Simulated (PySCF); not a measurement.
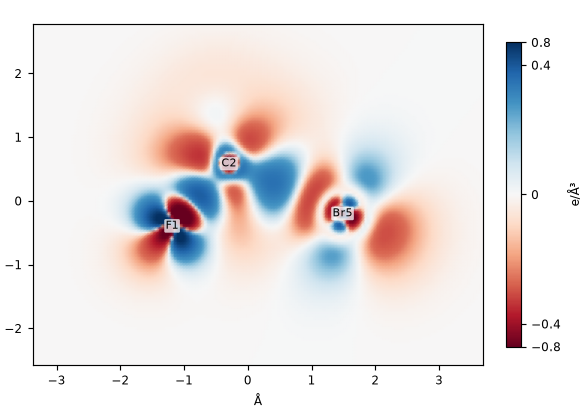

*CBr₃F, SMILES `FC(Br)(Br)Br`. Deformation density (molecule less spherical, spin-averaged free atoms) in the plane of F1, C2 and Br5; colour scale in e/Å³, logarithmic beyond ±0.1; blue: gain, red: loss.*

Computed with PySCF, PBE0/def2-TZVP, geometry: GFN2-xTB. No frequency check shows the geometry to be a minimum. GFN2-xTB bond lengths at metals and heavier atoms can be off by up to 0.1 Å and shapes distorted, which carries into these values.

### How much density has each bond in this plane gained at its critical point, relative to the free atoms?

C2–Br5: +0.21 e/Å³ at the bond critical point (bond length 1.95 Å, Mayer order 1.1). F1–C2: +0.15 e/Å³ at the bond critical point (bond length 1.32 Å, Mayer order 1.1). In all, 1.2 electrons gather in the regions of gain relative to the promolecule.

### Where do the Hirshfeld charges lie?

The highest Hirshfeld charge is on C2 (+0.10 e), the lowest on F1 (−0.06 e).

```
atom  charge (e)
  F1       −0.06
  C2       +0.10
 Br3       −0.01
 Br4       −0.01
 Br5       −0.01
```

The PySCF run took 37 s on 1 thread of Arm Neoverse V2, with other jobs on the host, peak memory 0.82 GiB.
